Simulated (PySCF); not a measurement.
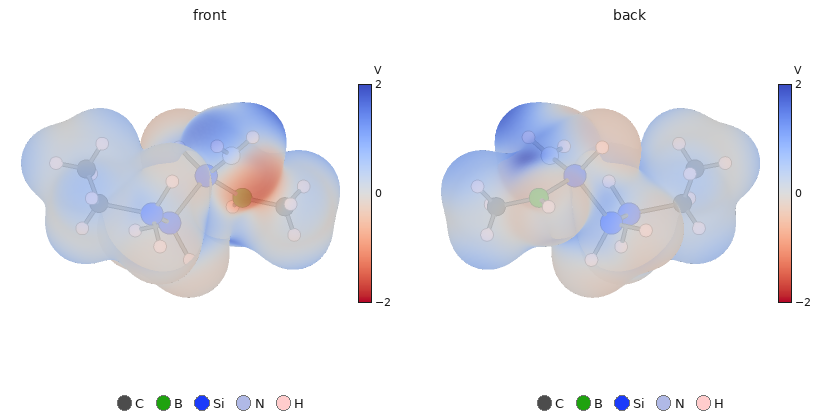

The picture shows: C3H16BNSi3. The electrostatic potential painted on the density surface at 0.002 e/bohr³, seen from the front and from behind; red is negative and blue positive.

Geometry: GFN2-xTB.

The calculation used PBE0/pcSseg-1, SCF density, gas phase, non-relativistic (PySCF 2.14.0).

Input

```
{"job": {"kind": "nmr", "xc": "PBE0", "basis": "pcSseg-1"}, "charge": 0, "multiplicity": 1}
C     -4.253960    -0.498625     0.246120
B     -3.085930    -0.487776     1.298938
Si    -1.389270     0.390581     0.933353
N     -1.594809     1.497725    -0.395885
Si     0.193849    -1.117456     0.103822
Si     1.713899    -0.369475    -1.480013
C      3.478025    -0.211966    -0.765409
C      3.534950     0.696109     0.455188
H     -4.705246    -1.483548     0.128455
H     -3.973182    -0.134258    -0.739443
H     -5.057215     0.147940     0.607632
H     -3.249972    -1.095104     2.292348
H     -0.762807     1.083304     2.099504
H     -2.345334     2.167380    -0.353076
H     -0.788189     1.941470    -0.805008
H      0.925884    -1.720626     1.236597
H     -0.499856    -2.297048    -0.451729
H      1.831350    -1.216969    -2.679229
H      1.359559     0.966290    -1.998089
H      3.855264    -1.200262    -0.495852
H      4.155802     0.177614    -1.526855
H      3.174457     1.692591     0.208522
H      2.916945     0.302109     1.259094
H      4.554051     0.789764     0.828569
```

Command:

```sh
OMP_NUM_THREADS=1 python probes_run.py task.json out
```

**Where is the surface potential most negative and most positive?**

The most negative region (about −1.3 V, or −30 kcal/mol for a unit charge) lies over N4, the most positive (about +1.5 V, or +35 kcal/mol for a unit charge) over B2 and H14. N4 is a likely acceptor of a hydrogen bond.

**What dipole moment does the calculation give?**

Its dipole moment is 1.34 D.

Cost: the PBE0/pcSseg-1 NMR shielding run behind this (24 atoms in its input) took 3.5 min on one thread of Intel Xeon at 2.5 GHz, with a peak memory of 1.1 GiB. The host was shared with other jobs.
